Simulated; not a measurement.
# Barriers and T(E) in SiC/AlN/HfB2, part 2 of 5

Is SiC/AlN/HfB2 a contact for electrons or for holes? The semiconductor is SiC zinc blende(111), undoped, with its far face capped by hydrogen, and the metal is HfB2 AlB2(0001), with AlN wurtzite(0001) between them (whole bilayers). After relaxation the nearest pair at the metal is B–Al at 2.67 Å, at a slant. The common net has a side of 3.114 Å, which strains the semiconductor by +0.5 %, the layer between by -0.5 % and the metal by -1.1 %, against typed lattice constants near PBE's. The first steps treat the bulk crystals alone.

PBE DFT, plane waves, PAW files (the session's first sound run).

So far: Set-up; The strained electrode, 6 atoms, electrode SiC zinc blende(111).

### Step 3. Layer spacing of the electrode, 3 atoms, electrode HfB2 AlB2(0001)

System of this step: HfB2. It takes space group P6/mmm (No. 191, hexagonal). Conventional cell: a = 3.114 Å, b = 3.114 Å, c = 3.518 Å, α = 90.00°, β = 90.00°, γ = 120.00°. Nearest to Hf lie 12 B at 2.52 Å. Nearest to B lie 3 B at 1.80 Å and 6 Hf at 2.52 Å. Farther neighbours are not listed.

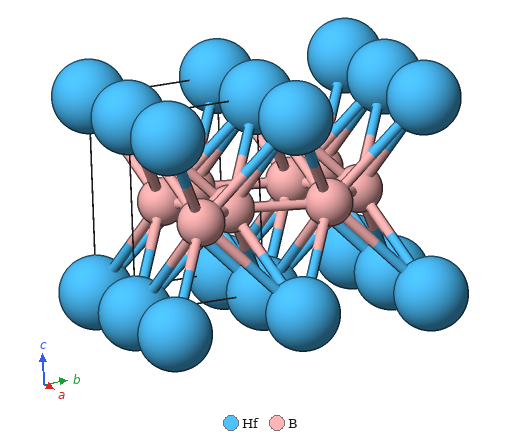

The cell of this step (hafnium blue, boron pink). 2×2×1 cells are drawn. Some periodic images of atoms are drawn too.

The electrode is held to the junction's net and relaxed along the normal; its spacing is used for the ideal lead layers.

input.yaml reads:

```yaml
crystal:
  lattice:
    - [3.114, 0.0, 0.0]
    - [-1.557, 2.6968031074, 0.0]
    - [0.0, 0.0, 3.51792]
  atoms:
    - { symbol: Hf, position: [0.0, 0.0, 0.0] }
    - { symbol: B, position: [0.3333333333, 0.6666666667, 0.5] }
    - { symbol: B, position: [0.6666666667, 0.3333333333, 0.5] }
kpoints:
  mp_grid: { grid: [12, 12, 9] }
scf:
  occupations: { method: fermi_dirac, width: 0.1 }
  max_iter: 150
hamiltonian:
  xc: pbe
relax:
  f_tol: 0.01
  max_steps: 40
  cell: { fix: [a, b, angles] }
```

Run with:

```sh
$ dft run input.yaml --threads 4 --pin off --max-ram 16384MiB --backend cpu --events-out ev --progress --plain --runs-dir out
```

Numbers of over 12 decimals in the logs are rounded to 6 here.

The program printed:

```text
[...]
Crystal: 3 atoms, lattice volume = 29.543 Å³
Basis set: ecut = 420 eV, 563 PW (Γ), exchange–correlation on 48×48×48 points (8 copies of the dense FFT grid, shifted against one another)
Bands: 20, of which v1, the nominal top of the filled ones, is band 16 counted from 1 (15 counted from 0)
Symmetry: 24 space group operations
[...]
k-points: 95 of 1296
[...]
SCF iter   1: F=—  HF=-16036.210472 eV  |F-HF|=—  |Δ(HF+E_count)|=         —  Δρ=1.64e-3  dr2=9.75e-4  ethr=1.77e-3  ⟨swp⟩=4.0  Hψ=7353  notcnv=0
[...]
SCF iter   6: F=-16036.210140 eV  HF=-16036.210140 eV  |F-HF|=2.83e-9  |Δ(HF+E_count)|=   1.22e-8  Δρ=3.56e-6  dr2=3.99e-9  ethr=1.53e-10  ⟨swp⟩=2.7  Hψ=7090  notcnv=0
SCF 1 converged in 6 iterations: F = -16036.210140 eV  dr2 = 3.99e-9
[...]
relax step   1: F+E_penalty+E_count = -16036.21013953 eV  Δ(F+E_penalty+E_count) = +0.000e0 eV  max|allowed force component| = 1.665e-16 eV/Å  Δτ_max = 0.0000 Å  P = +3.296 GPa  Ω = 29.543 Å³  fix = [a, b, alpha, beta, gamma]  reactions: a +5.704, b +5.704 GPa  (6 SCF iters, dr2 threshold 1.00e-7 eV, accepted)
Crystal: 3 atoms, lattice volume = 29.376 Å³
[...]
SCF iter   5: F=-16036.210551 eV  HF=-16036.210551 eV  |F-HF|=3.86e-9  |Δ(HF+E_count)|=   3.57e-8  Δρ=9.45e-6  dr2=6.50e-9  ethr=9.37e-10  ⟨swp⟩=4.1  Hψ=6737  notcnv=0
SCF 2 converged in 5 iterations: F = -16036.210551 eV  dr2 = 6.50e-9
relax step   2: F+E_penalty+E_count = -16036.21055068 eV  Δ(F+E_penalty+E_count) = -4.112e-4 eV  max|allowed force component| = 3.331e-16 eV/Å  Δτ_max = 0.0000 Å  P = +4.653 GPa  Ω = 29.376 Å³  energy of the carried Pulay correction = +1.882e-4 eV  fix = [a, b, alpha, beta, gamma]  reactions: a +6.426, b +6.426 GPa  (5 SCF iters, dr2 threshold 3.00e-7 eV, accepted)
Crystal: 3 atoms, lattice volume = 29.447 Å³
[...]
SCF iter   4: F=-16036.210710 eV  HF=-16036.210710 eV  |F-HF|=3.00e-8  |Δ(HF+E_count)|=   3.64e-8  Δρ=1.86e-5  dr2=5.07e-8  ethr=9.37e-10  ⟨swp⟩=4.0  Hψ=6820  notcnv=0
SCF 3 converged in 4 iterations: F = -16036.210710 eV  dr2 = 5.07e-8
relax step   3: F+E_penalty+E_count = -16036.21071025 eV  Δ(F+E_penalty+E_count) = -1.596e-4 eV  max|allowed force component| = 1.480e-16 eV/Å  Δτ_max = 0.0000 Å  P = +4.075 GPa  Ω = 29.447 Å³  energy of the carried Pulay correction = +1.088e-4 eV  fix = [a, b, alpha, beta, gamma]  reactions: a +6.118, b +6.118 GPa  (4 SCF iters, dr2 threshold 3.00e-7 eV, accepted)
[...]
SCF iter   5: F=-16036.210612 eV  HF=-16036.210612 eV  |F-HF|=1.82e-11  |Δ(HF+E_count)|=  3.64e-12  Δρ=1.66e-7  dr2=1.21e-11  ethr=1.00e-12  ⟨swp⟩=5.2  Hψ=8382  notcnv=0
SCF 4 converged in 5 iterations: F = -16036.210612 eV  dr2 = 1.21e-11
relax step   4: F+E_penalty+E_count = -16036.21061168 eV  Δ(F+E_penalty+E_count) = +9.857e-5 eV  max|allowed force component| = 1.912e-16 eV/Å  Δτ_max = 0.0000 Å  P = +4.071 GPa  Ω = 29.447 Å³  fix = [a, b, alpha, beta, gamma]  reactions: a +6.116, b +6.116 GPa  stress off target by 1.84e-2 GPa on what of the cell is left free  SCF on the basis re-selected at this cell (its energy is not comparable with the rows above)  (5 SCF iters)
basis re-selected at this cell: Δ(F+E_penalty+E_count) = +9.857e-5 eV, ΔP = -0.004 GPa vs the last step (what re-selecting the basis moved, of the pressure what is left beyond the Pulay correction that the steps carried, after the strain that the cell walked since its last selection, with what the two solves' SCF thresholds leave and, on support functions, any second-order correction that the steps lacked; it is no m [...]
SCF converged after 5 iterations
Free energy (F): -16036.210612 eV
[...]
Internal energy: -16036.203121 eV  (E = F + TS)
E sigma→0 (E₀):  -16036.206867 eV
Entropy (-TS):   -0.007490 eV (-2.497 meV/atom)
Fermi energy:    20.773648 eV
[...]
--- Stress (GPa, compression-positive) ---
        6.115794       0.000000      -0.000000
        0.000000       6.115794      -0.000000
       -0.000000      -0.000000      -0.018425
  P = ⅓ Tr σ = 4.0711 GPa (40.711 kbar)
--- Relaxed structure (3 steps of the walk, 3 accepted, 1 SCFs on fresh bases) ---
[...]
cell:  # Å, volume = 29.4465 Å³
    - [3.114000, 0, 0.0]
    - [-1.557000, 2.696803, 0.0]
    - [0.0, 0.0, 3.506439]
  atoms:
    - { symbol: Hf, position: [0, 0, 0] }
    - { symbol: B, position: [0.333333, 0.666667, 0.500000] }
    - { symbol: B, position: [0.666667, 0.333333, 0.500000] }
```

Wall time 3 s (4 threads of Arm Neoverse V1, shared host); peak memory 0.37 GiB; 11 s of CPU time.

The steps of the relaxation:

```tsv
step	energy less that of the first step (eV)	largest force component (eV/Å)	pressure (GPa)	volume (Å³)
1	0.0000	0.0000	3.30	29.54
2	-0.0004	0.0000	4.65	29.38
3	-0.0006	0.0000	4.08	29.45
4*	-0.0005	0.0000	4.07	29.45
```

Relaxation steps marked * repeat the geometry before them on a plane-wave basis chosen anew for their cell, so energy and pressure can jump there.

Forces are held to the 24 operations that the run works with; a distortion that breaks them can't arise in this run.

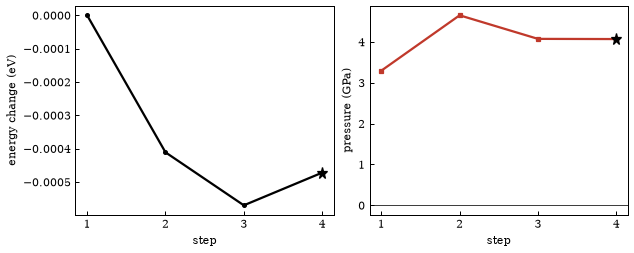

Energy and pressure along the relaxation. Stars mark steps on a basis chosen anew.

```tsv
conventional cell, symmetrised	before	after	change
a (Å)	3.114	3.114	+0.0 %
b (Å)	3.114	3.114	+0.0 %
c (Å)	3.518	3.506	-0.3 %
volume (Å³/atom)	9.85	9.82	-0.3 %
```

Final coordinates:

```cif
data_structure
_symmetry_space_group_name_H-M 'P 1'
_symmetry_Int_Tables_number 1
_cell_length_a 3.1140
_cell_length_b 3.1140
_cell_length_c 3.5064
_cell_angle_alpha 90.000
_cell_angle_beta 90.000
_cell_angle_gamma 120.000
_cell_volume 29.45
loop_
_atom_site_label
_atom_site_type_symbol
_atom_site_fract_x
_atom_site_fract_y
_atom_site_fract_z
_atom_site_occupancy
Hf1 Hf 0.00000 0.00000 0.00000 1
B2 B 0.33333 0.66667 0.50000 1
B3 B 0.66667 0.33333 0.50000 1
```

This step gave:

- free energy: -16036.2106 eV
- Fermi energy: 20.77 eV
- pressure: 4.071 GPa

### Step 4. Relaxation

System of this step: SiC/AlN/HfB2. The cell holds 23 atoms: 3 C, 3 Si, 4 N, 4 Al, 6 B, 2 Hf and 1 H. Its edges and angles: a = 3.114 Å, b = 3.114 Å, c = 39.825 Å, α = 90.0°, β = 90.0°, γ = 120.0°. Vacuum lies along c.

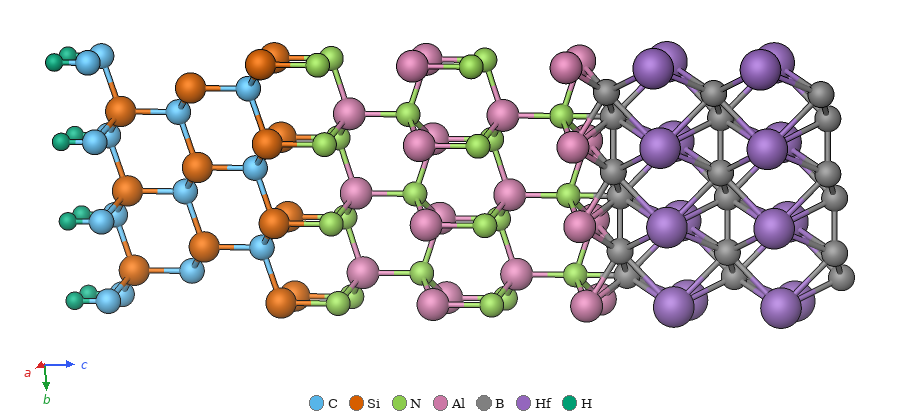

The cell of this step (carbon blue, silicon orange, nitrogen green, aluminium pink, boron grey, hafnium purple, hydrogen teal). 1×3×1 cells are drawn. Some periodic images of atoms are drawn too.

The bonds at the contact set its dipole, and with it the barrier heights, so the interface is relaxed first in a short slab. The dipole correction removes the field between the unlike outer faces.

input.yaml reads:

```yaml
crystal:
  lattice:
    - [3.114, 0.0, 0.0]
    - [-1.557, 2.6968031074, 0.0]
    - [0.0, 0.0, 39.8253534647]
  atoms:
    - { symbol: C, position: [0.0, 0.0, 0.2008770621] }
    - { symbol: Si, position: [0.33333333, 0.66666667, 0.2166908003] }
    - { symbol: C, position: [0.33333333, 0.66666667, 0.264132015] }
    - { symbol: Si, position: [0.66666667, 0.33333333, 0.2799457532] }
    - { symbol: C, position: [0.66666667, 0.33333333, 0.3273869679] }
    - { symbol: Si, position: [0.0, 0.0, 0.3432007061] }
    - { symbol: "N", position: [0.0, 0.0, 0.3901557193] }
    - { symbol: Al, position: [0.33333333, 0.66666667, 0.4050828845] }
    - { symbol: "N", position: [0.33333333, 0.66666667, 0.453406419] }
    - { symbol: Al, position: [0.0, 0.0, 0.4683335841] }
    - { symbol: "N", position: [0.0, 0.0, 0.5166571186] }
    - { symbol: Al, position: [0.33333333, 0.66666667, 0.5315842837] }
    - { symbol: "N", position: [0.33333333, 0.66666667, 0.5799078182] }
    - { symbol: Al, position: [0.0, 0.0, 0.5948349833] }
    - { symbol: B, position: [0.33333333, 0.66666667, 0.6224555794] }
    - { symbol: B, position: [0.66666667, 0.33333333, 0.6224555794] }
    - { symbol: Hf, position: [0.0, 0.0, 0.666622419] }
    - { symbol: B, position: [0.33333333, 0.66666667, 0.7107892587] }
    - { symbol: B, position: [0.66666667, 0.33333333, 0.7107892587] }
    - { symbol: Hf, position: [0.0, 0.0, 0.7549560983] }
    - { symbol: B, position: [0.33333333, 0.66666667, 0.7991229379] }
    - { symbol: B, position: [0.66666667, 0.33333333, 0.7991229379] }
    - { symbol: H, position: [0.0, 0.0, 0.173256466] }
kpoints:
  mp_grid: { grid: [8, 8, 1] }
scf:
  occupations: { method: fermi_dirac, width: 0.1 }
  max_iter: 150
hamiltonian:
  xc: pbe
efield:
  axis: 3
  dipole_correction: true
relax:
  f_tol: 0.04
  max_steps: 60
output:
  forces: true
```

The program printed:

```text
[...]
Crystal: 23 atoms, lattice volume = 334.447 Å³
Basis set: ecut = 420 eV, 6457 PW (Γ), exchange–correlation on 48×48×540 points (8 copies of the dense FFT grid, shifted against one another)
Bands: 87, of which v1, the nominal top of the filled ones, is band 64 counted from 1 (63 counted from 0)
Symmetry: 6 space group operations
[...]
k-points: 10 of 64 (time reversal used)
[...]
SCF iter   1: F=—  HF=-38752.431363 eV  |F-HF|=—  |Δ(HF+E_count)|=         —  Δρ=5.78e-3  dr2=6.21e0  ethr=1.77e-3  p=-0.162 e·Å  D=-8.75e-2 V/Å  ΔV_dip=3.48 eV  dr2_dipole=4.71e0  V_vac-E_F(+/−)=5.98/2.48 eV  ⟨swp⟩=9.4  Hψ=5141  notcnv=0  defer=37
efield: sawtooth ramp at fractional position 0.9362 (placed from the atoms, in the widest stretch of the axis that holds none; the zero of the levels goes with the place), width 0.1000; the density the first Hamiltonian is built on has a dipole p = -0.162 e·Å; the dipole correction subtracts the counter field D = -8.75e-2 V/Å, which shifts the + side's vacuum level by +3.48 eV against the − side's; the planar-averaged density in the ramp window peaks in size at 1.0e-4 e/Å³
[...]
SCF iter   2: F=—  HF=-38752.482188 eV  |F-HF|=—  |Δ(HF+E_count)|=   5.08e-2  Δρ=7.65e-3  dr2=1.21e1  ethr=1.77e-3  p=-0.128 e·Å  D=-6.93e-2 V/Å  ΔV_dip=2.76 eV  dr2_dipole=6.98e0  V_vac-E_F(+/−)=6.29/3.54 eV  ⟨swp⟩=3.5  Hψ=1303  notcnv=0  defer=111
[...]
SCF iter   8: F=-38752.242874 eV  HF=-38752.242921 eV  |F-HF|=4.67e-5  |Δ(HF+E_count)|=   5.01e-7  Δρ=2.78e-5  dr2=3.02e-5  ethr=3.15e-8  p=-0.182 e·Å  D=-9.86e-2 V/Å  ΔV_dip=3.93 eV  dr2_dipole=1.95e-5  V_vac-E_F(+/−)=6.20/2.27 eV  ⟨swp⟩=4.0  Hψ=3379  notcnv=0
SCF 1 converged in 8 iterations: F = -38752.242874 eV  dr2 = 3.02e-5
[...]
relax step   1: F+E_penalty+E_count = -38752.24287417 eV  Δ(F+E_penalty+E_count) = +0.000e0 eV  max|allowed force component| = 6.065e0 eV/Å  Δτ_max = 0.0000 Å  (8 SCF iters, dr2 threshold 4.00e-5 eV, accepted)
[...]
SCF iter   1: F=—  HF=-38753.936176 eV  |F-HF|=—  |Δ(HF+E_count)|=         —  Δρ=1.10e-2  dr2=2.02e0  ethr=1.60e-3  p=-0.182 e·Å  D=-9.86e-2 V/Å  ΔV_dip=3.93 eV  dr2_dipole=6.15e-2  V_vac-E_F(+/−)=6.17/2.25 eV  ⟨swp⟩=1.0  Hψ=3738  notcnv=0  defer=96
efield: sawtooth ramp at fractional position 0.9362 (handed on by an earlier solve), width 0.1000; the density the first Hamiltonian is built on has a dipole p = -0.182 e·Å; the dipole correction subtracts the counter field D = -9.86e-2 V/Å, which shifts the + side's vacuum level by +3.93 eV against the − side's; the planar-averaged density in the ramp window peaks in size at 2.8e-6 e/Å³
[...]
SCF iter   2: F=—  HF=-38753.806618 eV  |F-HF|=—  |Δ(HF+E_count)|=   1.30e-1  Δρ=6.96e-3  dr2=4.31e-1  ethr=1.59e-3  p=-0.219 e·Å  D=-1.19e-1 V/Å  ΔV_dip=4.72 eV  dr2_dipole=3.40e-4  V_vac-E_F(+/−)=6.06/1.34 eV  ⟨swp⟩=3.8  Hψ=1781  notcnv=0  defer=97
[...]
SCF iter   8: F=-38753.695456 eV  HF=-38753.695481 eV  |F-HF|=2.50e-5  |Δ(HF+E_count)|=   1.02e-5  Δρ=3.42e-5  dr2=2.24e-5  ethr=7.87e-8  p=-0.184 e·Å  D=-9.95e-2 V/Å  ΔV_dip=3.96 eV  dr2_dipole=4.60e-6  V_vac-E_F(+/−)=6.03/2.07 eV  ⟨swp⟩=3.8  Hψ=3348  notcnv=0
SCF 2 converged in 8 iterations: F = -38753.695456 eV  dr2 = 2.24e-5
relax step   2: F+E_penalty+E_count = -38753.69545567 eV  Δ(F+E_penalty+E_count) = -1.453e0 eV  max|allowed force component| = 2.594e0 eV/Å  Δτ_max = 0.1948 Å  (8 SCF iters, dr2 threshold 1.00e-4 eV, accepted)
[...]
SCF iter   8: F=-38754.482577 eV  HF=-38754.482586 eV  |F-HF|=9.12e-6  |Δ(HF+E_count)|=   5.18e-6  Δρ=3.80e-5  dr2=1.44e-5  ethr=7.62e-8  p=-0.186 e·Å  D=-1.01e-1 V/Å  ΔV_dip=4.00 eV  dr2_dipole=2.29e-7  V_vac-E_F(+/−)=5.98/1.97 eV  ⟨swp⟩=4.6  Hψ=2648  notcnv=0
SCF 3 converged in 8 iterations: F = -38754.482577 eV  dr2 = 1.44e-5
relax step   3: F+E_penalty+E_count = -38754.48257684 eV  Δ(F+E_penalty+E_count) = -7.871e-1 eV  max|allowed force component| = 2.884e0 eV/Å  Δτ_max = 0.1943 Å  (8 SCF iters, dr2 threshold 1.00e-4 eV, accepted)
[...]
relax step   4: F+E_penalty+E_count = -38755.11654091 eV  Δ(F+E_penalty+E_count) = -6.340e-1 eV  max|allowed force component| = 2.187e0 eV/Å  Δτ_max = 0.1938 Å  (8 SCF iters, dr2 threshold 1.00e-4 eV, accepted)
[...]
relax step   5: F+E_penalty+E_count = -38755.49595849 eV  Δ(F+E_penalty+E_count) = -3.794e-1 eV  max|allowed force component| = 5.958e-1 eV/Å  Δτ_max = 0.1986 Å  (6 SCF iters, dr2 threshold 1.00e-4 eV, accepted)
[...]
relax step   6: F+E_penalty+E_count = -38755.69730689 eV  Δ(F+E_penalty+E_count) = -2.013e-1 eV  max|allowed force component| = 5.472e-1 eV/Å  Δτ_max = 0.2000 Å  (11 SCF iters, dr2 threshold 2.63e-5 eV, accepted)
[...]
relax step   7: F+E_penalty+E_count = -38755.60983841 eV  Δ(F+E_penalty+E_count) = +8.747e-2 eV  max|allowed force component| = 2.022e0 eV/Å  Δτ_max = 0.1769 Å  (9 SCF iters, dr2 threshold 2.22e-5 eV, rejected (line search))
[...]
relax step   8: F+E_penalty+E_count = -38755.73888842 eV  Δ(F+E_penalty+E_count) = -4.158e-2 eV  max|allowed force component| = 8.420e-2 eV/Å  Δτ_max = 0.0860 Å  (11 SCF iters, accepted)
[...]
relax step   9: F+E_penalty+E_count = -38755.74419881 eV  Δ(F+E_penalty+E_count) = -5.310e-3 eV  max|allowed force component| = 4.353e-2 eV/Å  Δτ_max = 0.0515 Å  (10 SCF iters, accepted)
SCF iter   1: F=—  HF=-38755.744595 eV  |F-HF|=—  |Δ(HF+E_count)|=         —  Δρ=2.60e-4  dr2=5.44e-4  ethr=4.51e-6  p=-0.186 e·Å  D=-1.01e-1 V/Å  ΔV_dip=4.02 eV  dr2_dipole=1.13e-4  V_vac-E_F(+/−)=6.01/1.99 eV  ⟨swp⟩=2.2  Hψ=1639  notcnv=0  defer=114
[...]
SCF iter   7: F=-38755.744297 eV  HF=-38755.744297 eV  |F-HF|=2.17e-8  |Δ(HF+E_count)|=   2.17e-8  Δρ=1.68e-6  dr2=4.43e-8  ethr=7.87e-11  p=-0.187 e·Å  D=-1.01e-1 V/Å  ΔV_dip=4.02 eV  dr2_dipole=4.62e-9  V_vac-E_F(+/−)=6.01/1.99 eV  ⟨swp⟩=5.0  Hψ=3015  notcnv=0
[...]
SCF 10 converged in 7 iterations: F = -38755.744297 eV  dr2 = 4.43e-8
relax step  10: F+E_penalty+E_count = -38755.74429676 eV  Δ(F+E_penalty+E_count) = -9.794e-5 eV  max|allowed force component| = 2.285e-2 eV/Å  Δτ_max = 0.0041 Å  (7 SCF iters, accepted)
SCF converged after 7 iterations
Free energy (F): -38755.744297 eV
[...]
Internal energy: -38755.621620 eV  (E = F + TS)
E sigma→0 (E₀):  -38755.682958 eV
Entropy (-TS):   -0.122677 eV (-5.334 meV/atom)
Fermi energy:    7.327391 eV
Dipole field:    D = -0.101046 V/Å  (p = -0.186760 e·Å, saw-weighted, corrected)
Work function:   Φ+ = 6.0097 eV   Φ− = 1.9857 eV
Levels:          The Fermi level and band energies are counted from a zero that moves with the ramp; work functions are not
Vacuum region:   at the solve's end the planar-averaged density reaches 1.23e-5 e/Å³ inside the ramp window [0.9133, 0.0635] (bound 1e-5 e/Å³)
[...]
--- Forces (eV/Å), atoms counted from 1 ---
  atom   1  C     -0.00000000    -0.00000000     0.00425961
  atom   2  Si     0.00000000     0.00000000    -0.00783410
  atom   3  C     -0.00000000    -0.00000000     0.00964314
  atom   4  Si     0.00000000     0.00000000    -0.01046003
  atom   5  C     -0.00000000    -0.00000000     0.01273207
  atom   6  Si     0.00000000     0.00000000    -0.02284303
  atom   7  N     -0.00000000    -0.00000000     0.01930493
  atom   8  Al     0.00000000     0.00000000    -0.00382523
  atom   9  N     -0.00000000     0.00000000    -0.00096926
  atom  10  Al    -0.00000000    -0.00000000    -0.00276917
  atom  11  N      0.00000000     0.00000000     0.00106608
  atom  12  Al     0.00000000     0.00000000    -0.00949265
  atom  13  N      0.00000000     0.00000000     0.01637800
  atom  14  Al    -0.00000000    -0.00000000     0.01245221
  atom  15  B     -0.00000000    -0.00000000    -0.02164089
  atom  16  B      0.00000000     0.00000000     0.00000281
  atom  17  Hf    -0.00000000    -0.00000000     0.00672614
  atom  18  B     -0.00000000    -0.00000000     0.00125130
  atom  19  B      0.00000000     0.00000000     0.00293271
  atom  20  Hf    -0.00000000    -0.00000000    -0.00247036
  atom  21  B     -0.00000000    -0.00000000    -0.00085196
  atom  22  B      0.00000000     0.00000000    -0.00024831
  atom  23  H      0.00000000     0.00000000    -0.00325504
  max |Σ_I F_I| component: 8.90e-5 eV/Å
--- Relaxed structure (10 steps of the walk, 9 accepted, 0 SCFs on fresh bases) ---
  F+E_penalty+E_count = -38755.74429676 eV   max|allowed force component| = 2.285e-2 eV/Å
  atoms:
    - { symbol: C, position: [4.712972874319384e-17, -1.5145764903786008e-17, 0.193274] }
    - { symbol: Si, position: [0.333333, 0.666667, 0.208094] }
    - { symbol: C, position: [0.333333, 0.666667, 0.255776] }
    - { symbol: Si, position: [0.666667, 0.333333, 0.271186] }
    - { symbol: C, position: [0.666667, 0.333333, 0.319216] }
    - { symbol: Si, position: [4.4666340252246064e-17, -1.5145764903786017e-17, 0.333863] }
    - { symbol: N, position: [4.2536383417358786e-17, -1.5145764903786017e-17, 0.379318] }
    - { symbol: Al, position: [0.333333, 0.666667, 0.396301] }
    - { symbol: N, position: [0.333333, 0.666667, 0.443087] }
    - { symbol: Al, position: [4.630851652875693e-17, -1.5145764903786024e-17, 0.460152] }
    - { symbol: N, position: [4.413186961009306e-17, -1.514576490378602e-17, 0.506943] }
    - { symbol: Al, position: [0.333333, 0.666667, 0.523951] }
    - { symbol: N, position: [0.333333, 0.666667, 0.570818] }
    - { symbol: Al, position: [5.0399275226251906e-17, -1.5145764903786036e-17, 0.589535] }
    - { symbol: B, position: [0.333333, 0.666667, 0.640105] }
    - { symbol: B, position: [0.666667, 0.333333, 0.638965] }
    - { symbol: Hf, position: [8.11510646776294e-17, -1.5145764903785746e-17, 0.682980] }
    - { symbol: B, position: [0.333333, 0.666667, 0.727157] }
    - { symbol: B, position: [0.666667, 0.333333, 0.727198] }
    - { symbol: Hf, position: [8.204462035263754e-17, -1.5145764903786057e-17, 0.771943] }
    - { symbol: B, position: [0.333333, 0.666667, 0.813201] }
    - { symbol: B, position: [0.666667, 0.333333, 0.813206] }
    - { symbol: H, position: [4.690600859664866e-17, -1.5145764903786008e-17, 0.165496] }
```

The job ended after 86 s (4 threads; peak memory 1.1 GiB; 5.6 min of CPU time).

This run has no spin polarisation although its electron count is odd.

(Continued in part 3 of 5.)

[Logs are printed without paths, hosts, clocks, repeated set-up lines and the standing remarks that a program may print on its own settings, such as how far it seeks lower states.]

[Hosts, paths, dates, database ids (printed as entryN), source tags and the programs' standing remarks are cut or masked in the printed files.]
